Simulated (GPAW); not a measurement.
GeF$_{2}$: property calculation

- system: GeF$_{2}$
- method: PBEsol/dz(dzp), scalar-relativistic datasets (GPAW 26.7.0)

Some settings of this run were made unusual or wrong on purpose. The geometry comes from this level: GFN2-xTB.

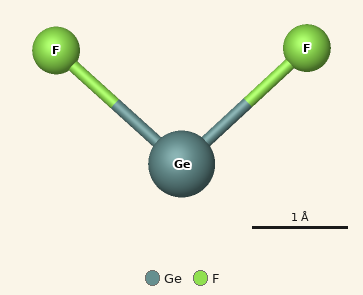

Figure 1. The structure as given in the input (ball-and-stick view, seen on its broad side). Sticks mark near contacts. Bond lengths as drawn: F–Ge 1.80 Å.

**What the run reported**

- outcome: converged
- energy relative to the program's reference atoms: 17.3986 eV
- basis functions: 24
- largest force: 428.076 eV/Å
- HOMO: −4.91 eV
- LUMO: −1.85 eV
- dipole moment: 2.22 D
- hardware: 1 thread of Arm Neoverse V2, 24 GiB of memory available, shared host
- wall time: 2.7 s
- peak memory: 0.15 GiB

**Diagnosis**

Some settings of this run were drawn to be unusual or wrong (h set to 0.5 (from 0.2)). It converged; results that depend on the unusual settings are not reference values. Further notes kept with the run: datasets made with stock radii, not tested. On so coarse a grid the energy depends on the position of the molecule, which gives spurious forces.

**The input (run_sp.py)**
```python
import numpy as np
from ase import Atoms
from ase.units import Bohr, Debye
from gpaw import GPAW, setup_paths
from gpaw.atom.configurations import parameters
from gpaw.atom.generator import Generator

# Structure
positions_bohr = np.array(
              [[  0.008504,  -0.014967,  -1.535100],
               [  2.495969,  -0.035432,   0.784501],
               [ -2.504492,   0.050399,   0.750599]])
mol = Atoms(['Ge', 'F', 'F'], positions=positions_bohr * Bohr)
mol.set_cell([13.0, 13.0, 13.0])
mol.center()

# No datasets are shipped for this functional: make them
for symbol in ['F', 'Ge']:
    Generator(symbol, xcname='PBEsol', scalarrel=True, nofiles=True, txt=None).run(**parameters[symbol])
setup_paths.insert(0, '.')

# Calculator
dft = GPAW(mode='lcao', basis='dz(dzp)', h=0.5, xc='PBEsol', maxiter=98, txt='-')
mol.calc = dft

energy = mol.get_potential_energy()
print(f'Energy: {energy:.5f} eV')
forces = mol.get_forces()
print('Forces (eV/Ang)')
for symbol, f in zip(mol.symbols, forces):
    print(f'{symbol:2} {f[0]:9.4f} {f[1]:9.4f} {f[2]:9.4f}')
dipole = mol.get_dipole_moment() / Debye
print(f'Dipole: {np.linalg.norm(dipole):.3f} D')
homo, lumo = dft.get_homo_lumo()
print(f'HOMO: {homo:.3f} eV')
print(f'LUMO                    {lumo:.3f} eV')
print(f'Gap = {lumo - homo:.3f} eV')
```

Launch command:
```bash
python run_sp.py > run_sp.log
```

**Log**
```
__  _  _
 | _ |_)|_||  |
 |__||  | ||/\| - 26.7.0

units:  Angstrom and eV
cores:  1
OpenMP: False

Versions:
  Python: 3.12.14
  ASE:    3.29.0
  Numpy:  2.5.5
  Scipy:  1.18.1
  Libxc:  7.0.0

        _gpaw.cpython-312-aarch64-linux-gnu.so

Input parameters:
  mode=LCAO(),
  basis={'default': 'dz(dzp)'},
  h=0.5,
  maxiter=98,
  xc=XC(name='PBEsol')
         .-------------------------------.
        /|                               |
       / |                               |
      /  |                               |
     /   |                               |
    /    |                               |
   /     |                               |
  /      |                               |
 *       |                               |
 |       |                               |
 |       |                               |
 |       |        F     F                |
 |       |                               |
 |       |           Ge                  |
 |       |                               |
 |       |                               |
 |       .-------------------------------.
 |      /                               /
 |     /                               /
 |    /                               /
 |   /                               /
 |  /                               /
 | /                               /
 |/                               /
 *-------------------------------*

Atoms  # Å, Bohr magnetons
|   | symbol |        x |        y |        z |    initial magnetic moments |
|---|--------|----------|----------|----------|-----------------------------|
| 0 |     Ge | 6.506755 | 6.488120 | 5.886260 | ( 0.0000,  0.0000,  0.0000) |
| 1 |      F | 7.823065 | 6.477290 | 7.113740 | ( 0.0000,  0.0000,  0.0000) |
| 2 |      F | 5.176935 | 6.522710 | 7.095800 | ( 0.0000,  0.0000,  0.0000) |

Unit cell  # Å
| periodic |         x |         y |         z |   lengths |    angles |
|----------|-----------|-----------|-----------|-----------|-----------|
|       no | 13.000000 |  0.000000 |  0.000000 | 13.000000 | 90.000000 |
|       no |  0.000000 | 13.000000 |  0.000000 | 13.000000 | 90.000000 |
|       no |  0.000000 |  0.000000 | 13.000000 | 13.000000 | 90.000000 |

Number of symmetries: 1
Symmetry operations  # r_c * U_cc + t_c -> r_c
|   | kind |            matrix            |
|---|------|------------------------------|
| 0 |  E   |  1, 0, 0,  0, 1, 0,  0, 0, 1 |

BZ-sampling:
  Number of BZ points: 1
  Number of IBZ points: 1

  Monkhorst-Pack size: [1, 1, 1]
  Monkhorst-Pack shift: [0, 0, 0]

K-points  # in reciprocal-cell coordinates
|   |                                coordinates |     weight |
|---|--------------------------------------------|------------|
| 0 | (  0.00000000,   0.00000000,   0.00000000) | 1.00000000 |

basis functions: 24
Spin-components: 1 (collinear spins)
Bands:           12
Projectors:      15
Spin-degeneracy: 2
Datatype:        <class 'float'>

  Storage: CPU
  Wave functions: 2_304 bytes (2_304 per core)

Parallelization:
  kpt:    1
  domain: 1
  band:   1

Density:
  Valence electrons: 18.0
  Components: 1
  Grid points: [28 28 28]
  Charge: 0.0  # |e|

Potential:
  Grid points: [28 28 28]

species:
  Ge:
    name:    Germanium
    Z:       32.0
    valence: 4
    core:    28
    charge:  0.0  # [|e|]
    file:    Ge.PBEsol
    compensation charges:
      type: gauss
      rc: 0.32  # [Å]
      lmax: 2
    cutoffs:
      filter: 1.77  # [Å]
      core: 3.42  # [Å]
    projectors
    | kind |    occ | energy [eV] | rcut [Å] |
    |------|--------|-------------|----------|
    |   4s |  2.000 |     -11.738 |    1.005 |
    |   4p |  2.000 |      -3.898 |    1.005 |
    |    s |        |      15.473 |    1.005 |
    |    p |        |      23.314 |    1.005 |
    |    d |        |       0.000 |    1.005 |

    LCAO basis set for Ge:
      Name: dz(dzp)
      File: Ge.dzp.basis.gz
      Number of radial functions: 4
      Number of spherical harmonics: 8
        l=0, rc=6.6406 Bohr: 4s-sz confined orbital
        l=1, rc=8.9688 Bohr: 4p-sz confined orbital
        l=0, rc=3.7500 Bohr: 4s-dz split-valence wave
        l=1, rc=5.3281 Bohr: 4p-dz split-valence wave
      Number of RI-basis functions 0

  F:
    name:    Fluorine
    Z:       9.0
    valence: 7
    core:    2
    charge:  0.0  # [|e|]
    file:    F.PBEsol
    compensation charges:
      type: gauss
      rc: 0.20  # [Å]
      lmax: 2
    cutoffs:
      filter: 1.14  # [Å]
      core: 0.74  # [Å]
    projectors
    | kind |    occ | energy [eV] | rcut [Å] |
    |------|--------|-------------|----------|
    |   2s |  2.000 |     -29.719 |    0.635 |
    |   2p |  5.000 |     -11.050 |    0.635 |
    |    s |        |      -2.507 |    0.635 |
    |    p |        |      16.162 |    0.635 |
    |    d |        |       0.000 |    0.635 |

    LCAO basis set for F:
      Name: dz(dzp)
      File: F.dzp.basis.gz
      Number of radial functions: 4
      Number of spherical harmonics: 8
        l=0, rc=3.8594 Bohr: 2s-sz confined orbital
        l=1, rc=4.8750 Bohr: 2p-sz confined orbital
        l=0, rc=2.0156 Bohr: 2s-dz split-valence wave
        l=1, rc=2.6094 Bohr: 2p-dz split-valence wave
      Number of RI-basis functions 0

Reference energy: -62467.786228  # eV

eigensolver:
  <gpaw.new.lcao.eigensolver.LCAOEigensolver object at 0xe63f9b56e090>
density mixing:
  MSR1-Mixer
  Pratt-step length: 0.05
  Maximum mixing coefficient: 0.75
  Old densities: 10
  SVD Regularization: 0.005
  Good broyden scale: 1.0
  Trust region scale: 1.0
  Backstep threshold: 4.0
  History deletion threshold: 6.0
  Fourier metric: weight=20.0, sigma=0.015

occupation numbers:
  # Zero width

FastPoissonSolver using
    Stencil: 6*3+1=19 point O(h^6) finite-difference Laplacian
    FFT axes: []
    FST axes: [np.int64(0), np.int64(1), np.int64(2)]

xc functional:
  name: PBEsol with 2 nearest neighbor stencil
interpolation: tri-quintic # 5. degree polynomial

         .-------------------------------.
        /|                               |
       / |                               |
      /  |                               |
     /   |                               |
    /    |                               |
   /     |                               |
  /      |                               |
 *       |                               |
 |       |                               |
 |       |                               |
 |       |        F     F                |
 |       |                               |
 |       |           Ge                  |
 |       |                               |
 |       |                               |
 |       .-------------------------------.
 |      /                               /
 |     /                               /
 |    /                               /
 |   /                               /
 |  /                               /
 | /                               /
 |/                               /
 *-------------------------------*

Atoms  # Å, Bohr magnetons
|   | symbol |        x |        y |        z |    initial magnetic moments |
|---|--------|----------|----------|----------|-----------------------------|
| 0 |     Ge | 6.506755 | 6.488120 | 5.886260 | ( 0.0000,  0.0000,  0.0000) |
| 1 |      F | 7.823065 | 6.477290 | 7.113740 | ( 0.0000,  0.0000,  0.0000) |
| 2 |      F | 5.176935 | 6.522710 | 7.095800 | ( 0.0000,  0.0000,  0.0000) |

Unit cell  # Å
| periodic |         x |         y |         z |   lengths |    angles |
|----------|-----------|-----------|-----------|-----------|-----------|
|       no | 13.000000 |  0.000000 |  0.000000 | 13.000000 | 90.000000 |
|       no |  0.000000 | 13.000000 |  0.000000 | 13.000000 | 90.000000 |
|       no |  0.000000 |  0.000000 | 13.000000 | 13.000000 | 90.000000 |

Number of symmetries: 1
Symmetry operations  # r_c * U_cc + t_c -> r_c
|   | kind |            matrix            |
|---|------|------------------------------|
| 0 |  E   |  1, 0, 0,  0, 1, 0,  0, 0, 1 |

BZ-sampling:
  Number of BZ points: 1
  Number of IBZ points: 1

  Monkhorst-Pack size: [1, 1, 1]
  Monkhorst-Pack shift: [0, 0, 0]

K-points  # in reciprocal-cell coordinates
|   |                                coordinates |     weight |
|---|--------------------------------------------|------------|
| 0 | (  0.00000000,   0.00000000,   0.00000000) | 1.00000000 |

basis functions: 24
Spin-components: 1 (collinear spins)
Bands:           12
Projectors:      15
Spin-degeneracy: 2
Datatype:        <class 'float'>

  Storage: CPU
  Wave functions: 2_304 bytes (2_304 per core)

Parallelization:
  kpt:    1
  domain: 1
  band:   1

Density:
  Valence electrons: 18.0
  Components: 1
  Grid points: [28 28 28]
  Charge: 0.0  # |e|

Potential:
  Grid points: [28 28 28]

species:
  Ge:
    name:    Germanium
    Z:       32.0
    valence: 4
    core:    28
    charge:  0.0  # [|e|]
    file:    Ge.PBEsol
    compensation charges:
      type: gauss
      rc: 0.32  # [Å]
      lmax: 2
    cutoffs:
      filter: 1.77  # [Å]
      core: 3.42  # [Å]
    projectors
    | kind |    occ | energy [eV] | rcut [Å] |
    |------|--------|-------------|----------|
    |   4s |  2.000 |     -11.738 |    1.005 |
    |   4p |  2.000 |      -3.898 |    1.005 |
    |    s |        |      15.473 |    1.005 |
    |    p |        |      23.314 |    1.005 |
    |    d |        |       0.000 |    1.005 |

    LCAO basis set for Ge:
      Name: dz(dzp)
      File: Ge.dzp.basis.gz
      Number of radial functions: 4
      Number of spherical harmonics: 8
        l=0, rc=6.6406 Bohr: 4s-sz confined orbital
        l=1, rc=8.9688 Bohr: 4p-sz confined orbital
        l=0, rc=3.7500 Bohr: 4s-dz split-valence wave
        l=1, rc=5.3281 Bohr: 4p-dz split-valence wave
      Number of RI-basis functions 0

  F:
    name:    Fluorine
    Z:       9.0
    valence: 7
    core:    2
    charge:  0.0  # [|e|]
    file:    F.PBEsol
    compensation charges:
      type: gauss
      rc: 0.20  # [Å]
      lmax: 2
    cutoffs:
      filter: 1.14  # [Å]
      core: 0.74  # [Å]
    projectors
    | kind |    occ | energy [eV] | rcut [Å] |
    |------|--------|-------------|----------|
    |   2s |  2.000 |     -29.719 |    0.635 |
    |   2p |  5.000 |     -11.050 |    0.635 |
    |    s |        |      -2.507 |    0.635 |
    |    p |        |      16.162 |    0.635 |
    |    d |        |       0.000 |    0.635 |

    LCAO basis set for F:
      Name: dz(dzp)
      File: F.dzp.basis.gz
      Number of radial functions: 4
      Number of spherical harmonics: 8
        l=0, rc=3.8594 Bohr: 2s-sz confined orbital
        l=1, rc=4.8750 Bohr: 2p-sz confined orbital
        l=0, rc=2.0156 Bohr: 2s-dz split-valence wave
        l=1, rc=2.6094 Bohr: 2p-dz split-valence wave
      Number of RI-basis functions 0

Reference energy: -62467.786228  # eV

eigensolver:
  <gpaw.new.lcao.eigensolver.LCAOEigensolver object at 0xe63f9b402d20>
density mixing:
  MSR1-Mixer
  Pratt-step length: 0.05
  Maximum mixing coefficient: 0.75
  Old densities: 10
  SVD Regularization: 0.005
  Good broyden scale: 1.0
  Trust region scale: 1.0
  Backstep threshold: 4.0
  History deletion threshold: 6.0
  Fourier metric: weight=20.0, sigma=0.015

occupation numbers:
  # Zero width

FastPoissonSolver using
    Stencil: 6*3+1=19 point O(h^6) finite-difference Laplacian
    FFT axes: []
    FST axes: [np.int64(0), np.int64(1), np.int64(2)]

xc functional:
  name: PBEsol with 2 nearest neighbor stencil
interpolation: tri-quintic # 5. degree polynomial

Initialization done in: 0.639 s

convergence criteria:
- Maximum [total energy] change in last 3 cyles: 0.0005 eV / valence electron
- Maximum integral of absolute [dens]ity change: 0.0001 electrons / valence electron
- Maximum integral of absolute [eigenst]ate change: 4e-08 eV^2 / valence electron
maximum number of iterations: 98

SCF iterations
|iter     |     time |      energy | eigst |  dens |
|---------|----------|-------------|-------|-------|
|iter:   1| 00:00:01 |   16.211527 |      c|       |
|iter:   2| 00:00:01 |   16.454565 |      c| -0.87 |
|iter:   3| 00:00:01 |   17.364234 |      c| -0.90 |
|iter:   4| 00:00:01 |   17.395299 |      c| -1.42 |
|iter:   5| 00:00:01 |   17.397716 |      c| -2.01 |
|iter:   6| 00:00:02 |   17.399196c|      c| -2.37 |
|iter:   7| 00:00:02 |   17.398757c|      c| -2.74 |
|iter:   8| 00:00:02 |   17.398639c|      c| -3.46 |
|iter:   9| 00:00:02 |   17.398620c|      c| -3.96 |
|iter:  10| 00:00:02 |   17.398621c|      c| -5.07c|

Converged in 10 steps
SCF loop duration: 0.818 s (0.082 s/step)
Energy contributions relative to reference atoms: (reference = -62467.786228)

Energy contributions:
  Kinetic:          21.700408
  Coulomb:          -2.707455
  Zero:              6.408565
  External:          0.000000
  Xc:               -8.002897
  Entropy:           0.000000
  Spinorbit:         0.000000
  ----------------------------
  Free energy:      17.398621
  Extrapolated:     17.398621

dipole moment: (-0.001915, -0.004120, -0.461760)  # |e|*Ang

Fermi level: -3.377
Eigenvalues  # (at kpt = [0.000, 0.000, 0.000])
| band index |      eig [eV] | occ [0-2] |
|------------|---------------|-----------|
|          0 |       -32.128 |     2.000 |
|          1 |       -31.138 |     2.000 |
|          2 |       -17.234 |     2.000 |
|          3 |       -16.288 |     2.000 |
|          4 |       -13.425 |     2.000 |
|          5 |        -9.785 |     2.000 |
|          6 |        -8.368 |     2.000 |
|          7 |        -6.815 |     2.000 |
|          8 |        -4.905 |     2.000 |
|          9 |        -1.848 |     0.000 |
|         10 |        -1.393 |     0.000 |
|         11 |         1.189 |     0.000 |

Gap: 3.057 eV
Transition (v -> c):
  (s=0, k=0, n=8, [0.00, 0.00, 0.00]) -> (s=0, k=0, n=9, [0.00, 0.00, 0.00])
No difference between direct/indirect transitions
vacuum-level: 0.000  # V
Energy: 17.39862 eV

Forces  # eV/Ang
|          x |          y |          z |
|------------|------------|------------|
|    0.25429 |   -0.13691 |    0.90658 |  # Ge   0
| -367.51304 | -167.33223 | -142.06678 |  # F    1
|  368.15639 |  168.66343 |    4.44212 |  # F    2

Force computation time: 0.006  # s
Forces (eV/Ang)
Ge    0.2543   -0.1369    0.9066
F  -367.5130 -167.3322 -142.0668
F   368.1564  168.6634    4.4421
Dipole: 2.218 D
HOMO: -4.905 eV
LUMO                    -1.848 eV
Gap = 3.057 eV
```
